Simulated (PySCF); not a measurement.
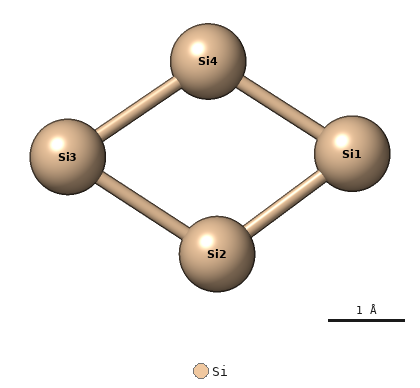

**Figure 1.** The starting structure (ball-and-stick view, seen on its broad side; atoms are numbered from 1 in the order of the input). Bond lengths as drawn: Si–Si 2.25 to 2.37 Å.

Run report: Si4 (charge +1), geometry relaxation (part 1 of 2)

Si4 (silicon tetramer), charge +1, multiplicity 2, computed with HF/3-21G, UHF (PySCF 2.14.0).

The atoms were displaced at random from an optimised geometry. The geometry is that of the parent species in another charge or spin state. Figures and captions count atoms from 1; the log counts them from 0 in places.

**Input (input.py)**
```python
import numpy
from pyscf import gto, symm
from pyscf.hessian import thermo
from pyscf.geomopt.geometric_solver import kernel as optimise

system = gto.M(
    atom=[
    ('Si', (1.024076, -0.467404, 1.497970)),
    ('Si', (-0.926160, 0.422722, 0.817271)),
    ('Si', (-1.031002, 0.502408, -1.548624)),
    ('Si', (0.876478, -0.479103, -0.765721)),
],
    verbose=3,
    charge=1,
    max_memory=1860,
    basis='3-21g',
    spin=1,
)

mf = system.UHF()
mf.conv_tol = 1e-10
mf = mf.newton()
converged, mol_eq = optimise(mf, maxsteps=80)
print('converged:', converged)
print(mol_eq.tostring())

mf.reset(mol_eq)
system = mol_eq
mf.kernel()
energy = mf.e_tot
print('E = %.10f Eh' % energy)
hess = mf.Hessian().kernel()
modes = thermo.harmonic_analysis(system, hess)
print('frequencies (1/cm)', numpy.round(modes['freq_wavenumber'], 1))
symm.geom.TOLERANCE = 1e-3  # for the symmetry number
th = thermo.thermo(mf, modes['freq_au'], 298.15, 101325)
thermo.dump_thermo(system, th)
```

Launched with:
```bash
OMP_NUM_THREADS=1 python input.py
```

**What the program printed**
```
#|     Arguments passed to driver run_optimizer():      |#
customengine              <pyscf.geomopt.geometric_solver.PySCFEngine object>
maxiter                   80
----------------------------------------------------------
Custom engine selected.
Bonds will be generated from interatomic distances less than 1.20 times sum of covalent radii
12 internal coordinates being used (instead of 12 Cartesians)
Internal coordinate system (atoms numbered from 1):
Distance 1-2
Distance 1-4
Distance 2-3
Distance 2-4
Distance 3-4
Angle 2-1-4
Angle 1-2-4
Angle 3-2-4
Angle 2-3-4
Angle 1-4-3
Angle 2-4-3
Out-of-Plane 2-1-3-4
Out-of-Plane 4-1-2-3
Dihedral 4-1-2-3
Dihedral 2-1-4-3
Dihedral 1-2-3-4
Dihedral 1-2-4-3
Dihedral 3-2-4-1
Dihedral 2-3-4-1
Translation-X 1-4
Translation-Y 1-4
Translation-Z 1-4
Rotation-A 1-4
Rotation-B 1-4
Rotation-C 1-4
<class 'geometric.internal.Distance'> : 5
<class 'geometric.internal.Angle'> : 6
<class 'geometric.internal.OutOfPlane'> : 2
<class 'geometric.internal.Dihedral'> : 6
<class 'geometric.internal.TranslationX'> : 1
<class 'geometric.internal.TranslationY'> : 1
<class 'geometric.internal.TranslationZ'> : 1
<class 'geometric.internal.RotationA'> : 1
<class 'geometric.internal.RotationB'> : 1
<class 'geometric.internal.RotationC'> : 1
> ===== Optimization Info: ====
> Job type: Energy minimization
> Maximum number of optimization cycles: 80
> Initial / maximum trust radius (Angstrom): 0.100 / 0.300
> Convergence Criteria:
> Will converge when all 5 criteria are reached:
>  |Delta-E| < 1.00e-06
>  RMS-Grad  < 3.00e-04
>  Max-Grad  < 4.50e-04
>  RMS-Disp  < 1.20e-03
>  Max-Disp  < 1.80e-03
> === End Optimization Info ===

Geometry optimization cycle 1
Cartesian coordinates (Angstrom)
 Atom        New coordinates             dX        dY        dZ
  Si   1.024076  -0.467404   1.497970    0.000000  0.000000  0.000000
  Si  -0.926160   0.422722   0.817271    0.000000  0.000000  0.000000
  Si  -1.031002   0.502408  -1.548624    0.000000  0.000000  0.000000
  Si   0.876478  -0.479103  -0.765721    0.000000  0.000000  0.000000

WARN: Mole.unit (angstrom) is changed to Bohr

WARN: HOMO -0.148978794037876 >= LUMO -0.148978794037876

converged SCF energy = -1149.22610746019  <S^2> = 1.2579831  2S+1 = 2.4559993
--------------- SecondOrderUHF_Scanner gradients ---------------
         x                y                z
0 Si    -0.0210053621     0.0089446961    -0.0236062445
1 Si     0.0434486719    -0.0207330323    -0.0202086400
2 Si     0.0203311339    -0.0105889614     0.0144867285
3 Si    -0.0427744436     0.0223772976     0.0293281561
----------------------------------------------
cycle 1: E = -1149.22610746  dE = -1149.23  norm(grad) = 0.0879227
Step    0 : Gradient = 4.396e-02/5.648e-02 (rms/max) Energy = -1149.2261074602
Hessian Eigenvalues: 3.10163e-02 5.00000e-02 5.00000e-02 ... 1.61638e-01 1.67160e-01 1.75944e-01

Geometry optimization cycle 2
Cartesian coordinates (Angstrom)
 Atom        New coordinates             dX        dY        dZ
  Si   1.047167  -0.477619   1.522649    0.023091 -0.010215  0.024679
  Si  -0.985279   0.451480   0.852015   -0.059119  0.028758  0.034744
  Si  -1.055652   0.514934  -1.568017   -0.024650  0.012526 -0.019393
  Si   0.937156  -0.510172  -0.805751    0.060678 -0.031069 -0.040030
converged SCF energy = -1149.24117383256  <S^2> = 1.5100028  2S+1 = 2.653302
--------------- SecondOrderUHF_Scanner gradients ---------------
         x                y                z
0 Si    -0.0059990347     0.0026732635    -0.0104131782
1 Si     0.0243713375    -0.0122024640    -0.0119565285
2 Si     0.0082825120    -0.0040041359     0.0008628571
3 Si    -0.0266548148     0.0135333364     0.0215068496
----------------------------------------------
cycle 2: E = -1149.24117383  dE = -0.0150664  norm(grad) = 0.049789
Step    1 : Displace = 5.951e-02/7.905e-02 (rms/max) Trust = 1.000e-01 (=) Grad = 2.489e-02/3.683e-02 (rms/max) E (change) = -1149.2411738326 (-1.507e-02) Quality = 1.529
Hessian Eigenvalues: 3.09645e-02 4.54870e-02 5.00000e-02 ... 1.62585e-01 1.66491e-01 1.89835e-01

Geometry optimization cycle 3
Cartesian coordinates (Angstrom)
 Atom        New coordinates             dX        dY        dZ
  Si   1.046258  -0.481843   1.528846   -0.000908 -0.004224  0.006197
  Si  -1.078000   0.502803   0.911594   -0.092721  0.051323  0.059579
  Si  -1.069211   0.516928  -1.551368   -0.013559  0.001995  0.016649
  Si   1.044345  -0.559265  -0.888175    0.107189 -0.049094 -0.082424
converged SCF energy = -1149.25264670737  <S^2> = 1.9443368  2S+1 = 2.9626588
--------------- SecondOrderUHF_Scanner gradients ---------------
         x                y                z
0 Si     0.0027462310    -0.0010230277    -0.0033901837
1 Si     0.0057400312    -0.0033986451    -0.0017781222
2 Si     0.0026871808    -0.0009413372    -0.0054027577
3 Si    -0.0111734430     0.0053630100     0.0105710636
----------------------------------------------
cycle 3: E = -1149.25264671  dE = -0.0114729  norm(grad) = 0.0192456
Step    2 : Displace = 9.486e-02/1.439e-01 (rms/max) Trust = 1.414e-01 (+) Grad = 9.623e-03/1.629e-02 (rms/max) E (change) = -1149.2526467074 (-1.147e-02) Quality = 1.332
Hessian Eigenvalues: 2.76533e-02 3.20274e-02 5.00000e-02 ... 1.62508e-01 1.66314e-01 1.94418e-01

Geometry optimization cycle 4
Cartesian coordinates (Angstrom)
 Atom        New coordinates             dX        dY        dZ
  Si   1.028881  -0.480883   1.525802   -0.017378  0.000959 -0.003043
  Si  -1.128214   0.535794   0.942201   -0.050213  0.032991  0.030607
  Si  -1.074605   0.512447  -1.520443   -0.005395 -0.004482  0.030925
  Si   1.117330  -0.588734  -0.946664    0.072985 -0.029469 -0.058489
converged SCF energy = -1149.25526165094  <S^2> = 2.1465732  2S+1 = 3.0961739
--------------- SecondOrderUHF_Scanner gradients ---------------
         x                y                z
0 Si     0.0036212727    -0.0015218033    -0.0024158661
1 Si    -0.0020510700     0.0006407057     0.0021271538
2 Si     0.0017857619    -0.0006180220    -0.0039315007
3 Si    -0.0033559646     0.0014991196     0.0042202130
----------------------------------------------
cycle 4: E = -1149.25526165  dE = -0.00261494  norm(grad) = 0.00898642
Step    3 : Displace = 6.221e-02/9.806e-02 (rms/max) Trust = 2.000e-01 (+) Grad = 4.493e-03/5.596e-03 (rms/max) E (change) = -1149.2552616509 (-2.615e-03) Quality = 1.222
Hessian Eigenvalues: 2.24431e-02 3.18931e-02 5.00000e-02 ... 1.62797e-01 1.66833e-01 1.88325e-01

Geometry optimization cycle 5
Cartesian coordinates (Angstrom)
 Atom        New coordinates             dX        dY        dZ
  Si   1.016426  -0.479528   1.528682   -0.012455  0.001355  0.002880
  Si  -1.136721   0.545187   0.945789   -0.008507  0.009393  0.003588
  Si  -1.080305   0.510707  -1.504109   -0.005700 -0.001740  0.016335
  Si   1.143992  -0.597742  -0.969467    0.026662 -0.009008 -0.022803
converged SCF energy = -1149.2556416951  <S^2> = 2.1988986  2S+1 = 3.1297914
--------------- SecondOrderUHF_Scanner gradients ---------------
         x                y                z
0 Si     0.0027105669    -0.0011609819    -0.0021049668
1 Si    -0.0031842966     0.0013383693     0.0021169318
2 Si     0.0013747905    -0.0004986697    -0.0020218556
3 Si    -0.0009010608     0.0003212823     0.0020098906
----------------------------------------------
cycle 5: E = -1149.2556417  dE = -0.000380044  norm(grad) = 0.0063812
Step    4 : Displace = 2.210e-02/3.622e-02 (rms/max) Trust = 2.828e-01 (+) Grad = 3.191e-03/4.051e-03 (rms/max) E (change) = -1149.2556416951 (-3.800e-04) Quality = 1.357
Hessian Eigenvalues: 2.07781e-02 3.28252e-02 5.00000e-02 ... 1.53458e-01 1.63481e-01 1.85545e-01

Geometry optimization cycle 6
Cartesian coordinates (Angstrom)
 Atom        New coordinates             dX        dY        dZ
  Si   1.004951  -0.478370   1.536231   -0.011475  0.001158  0.007549
  Si  -1.131855   0.547717   0.941333    0.004866  0.002531 -0.004457
  Si  -1.088270   0.510273  -1.493002   -0.007965 -0.000434  0.011107
  Si   1.158566  -0.600997  -0.983665    0.014574 -0.003255 -0.014199
converged SCF energy = -1149.25583193997  <S^2> = 2.2178617  2S+1 = 3.1418859
--------------- SecondOrderUHF_Scanner gradients ---------------
         x                y                z
0 Si     0.0013443295    -0.0005634275    -0.0015717541
1 Si    -0.0024570320     0.0010840734     0.0010776774
2 Si     0.0007949325    -0.0002769764    -0.0002135610
3 Si     0.0003177699    -0.0002436695     0.0007076378
----------------------------------------------
cycle 6: E = -1149.25583194  dE = -0.000190245  norm(grad) = 0.00379263
Step    5 : Displace = 1.459e-02/2.062e-02 (rms/max) Trust = 3.000e-01 (+) Grad = 1.896e-03/2.894e-03 (rms/max) E (change) = -1149.2558319400 (-1.902e-04) Quality = 1.379
Hessian Eigenvalues: 2.21755e-02 3.44402e-02 5.00000e-02 ... 1.48325e-01 1.63484e-01 1.90942e-01

Geometry optimization cycle 7
Cartesian coordinates (Angstrom)
 Atom        New coordinates             dX        dY        dZ
  Si   0.997349  -0.478064   1.545707   -0.007602  0.000306  0.009476
  Si  -1.120248   0.545769   0.934088    0.011608 -0.001949 -0.007244
  Si  -1.096053   0.510705  -1.489225   -0.007783  0.000431  0.003777
  Si   1.162344  -0.599786  -0.989674    0.003778  0.001211 -0.006009
converged SCF energy = -1149.25591985911  <S^2> = 2.2147745  2S+1 = 3.1399201
--------------- SecondOrderUHF_Scanner gradients ---------------
         x                y                z
0 Si     0.0001326875    -0.0000163152    -0.0009234625
1 Si    -0.0008828200     0.0003680720    -0.0000211777
2 Si     0.0001943946    -0.0000257920     0.0007349051
3 Si     0.0005557378    -0.0003259648     0.0002097350
----------------------------------------------
cycle 7: E = -1149.25591986  dE = -8.79191e-05  norm(grad) = 0.00168035
Step    6 : Displace = 1.079e-02/1.380e-02 (rms/max) Trust = 3.000e-01 (=) Grad = 8.402e-04/9.567e-04 (rms/max) E (change) = -1149.2559198591 (-8.792e-05) Quality = 1.255
Hessian Eigenvalues: 2.37439e-02 3.08779e-02 4.55545e-02 ... 1.43633e-01 1.63839e-01 1.89890e-01

Geometry optimization cycle 8
Cartesian coordinates (Angstrom)
 Atom        New coordinates             dX        dY        dZ
  Si   0.996200  -0.478727   1.550841   -0.001149 -0.000662  0.005133
  Si  -1.113422   0.543720   0.930939    0.006825 -0.002048 -0.003150
  Si  -1.099181   0.510981  -1.491435   -0.003128  0.000276 -0.002210
  Si   1.159795  -0.597352  -0.989449   -0.002549  0.002434  0.000226
converged SCF energy = -1149.25593857561  <S^2> = 2.2066901  2S+1 = 3.1347664
--------------- SecondOrderUHF_Scanner gradients ---------------
         x                y                z
0 Si    -0.0001614460     0.0001146672    -0.0005105491
1 Si    -0.0000414495    -0.0000275217    -0.0002631819
2 Si    -0.0000869765     0.0000914489     0.0004992478
3 Si     0.0002898720    -0.0001785943     0.0002744833
----------------------------------------------
cycle 8: E = -1149.25593858  dE = -1.87165e-05  norm(grad) = 0.000909974
Step    7 : Displace = 5.385e-03/7.777e-03 (rms/max) Trust = 3.000e-01 (=) Grad = 4.550e-04/5.476e-04 (rms/max) E (change) = -1149.2559385756 (-1.872e-05) Quality = 1.237
Hessian Eigenvalues: 2.37872e-02 2.71308e-02 4.77900e-02 ... 1.26490e-01 1.63492e-01 1.78297e-01

Geometry optimization cycle 9
Cartesian coordinates (Angstrom)
 Atom        New coordinates             dX        dY        dZ
  Si   0.996564  -0.479487   1.552958    0.000364 -0.000760  0.002117
  Si  -1.111461   0.543340   0.930667    0.001961 -0.000380 -0.000272
  Si  -1.099928   0.510737  -1.493377   -0.000746 -0.000244 -0.001942
  Si   1.158217  -0.595968  -0.989352   -0.001579  0.001384  0.000097
converged SCF energy = -1149.25594208861  <S^2> = 2.204112  2S+1 = 3.1331212
--------------- SecondOrderUHF_Scanner gradients ---------------
         x                y                z
0 Si    -0.0001058889     0.0000812464    -0.0002910999
1 Si     0.0001370405    -0.0001046577    -0.0001641007
2 Si    -0.0001772897     0.0001224785     0.0001491162
3 Si     0.0001461381    -0.0000990672     0.0003060844
```

The PySCF run behind this (4 atoms in its input) took 26 s of wall time on one thread of Arm Neoverse V1. The host was shared with other jobs, which can slow a run.
